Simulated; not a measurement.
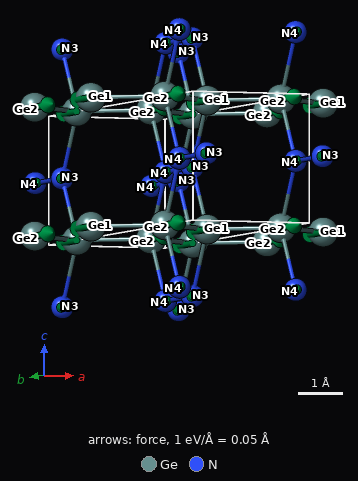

Starting geometry of solid GeN (a generated structure, set up in Cmmm) (coarse preliminary run) with the computed forces as green arrows. Style: ball-and-stick. Shown: the conventional cell (2 times the calculation's cell), from a free direction. Lengths and directions refer to the drawn axes.

Theory: DFT PBE, scalar-relativistic, plane waves, PAW. Set-up: plane-wave cutoff 420 eV; k-point mesh 6 × 6 × 6; occupations gaussian; smearing width 0.1 eV; no spin polarisation; cell and atoms relaxed; force threshold 0.04 eV/Å; at most 70 steps.

### What follows when this structure is relaxed?

It isn't relaxed: the largest force vector, on Ge atoms, is 24.01 eV/Å. Measured relative to the changing cell, the final displacements run against the starting forces (cosine between the two patterns −0.64). After 29 accepted moves (36 points after the start) the energy has fallen by 13.305 eV per cell of the calculation. The largest force component goes from 24 to 0.029 eV/Å. Pressure: 146.49 GPa at the start and 0.03 GPa at the end. The line search rejected the trial steps at points 29, 34 of the run, counted from 0. At 5 points the geometry stayed and the basis and grid were re-selected for the new cell (energy shift of 0.428 eV per cell of the calculation at most each time). The largest moves relative to the cell, 0.18 Å, are those of Ge1 and Ge2. Ge1 goes along −b. Largest moves by element: Ge 0.18 Å, N 0.15 Å. The volume changes by +84.6 %, with a 2.862 → 5.525 Å (+93.0 %), b 9.382 → 8.710 Å (−7.2 %), c 2.977 → 3.067 Å (+3.0 %). Among the contacts that change: Ge1–Ge2 1.764 → 2.827 Å, N3–N4 1.764 → 1.335 Å, Ge1–N3 1.764 → 1.953 Å. Near contacts open: Ge1–Ge2 (1.76 → 2.83 Å). Among the angles between lasting bonds that change: N3–Ge1–N3 115.0° → 103.5°, Ge1–N3–Ge1 115.0° → 103.5°, Ge1–N3–N4 122.5° → 128.3°. The space group stays Cmmm (No. 65).

The PBE cell relaxation behind this (4 atoms in its input) took 3.2 min of wall time on one thread of Arm Neoverse V1, with a peak memory of 0.36 GiB. The command was `dft run input.yaml --threads 1 --pin off --max-ram 2048MiB --backend cpu --events-out ev --progress --plain --runs-dir out`. The host was shared, and the program was a development build.
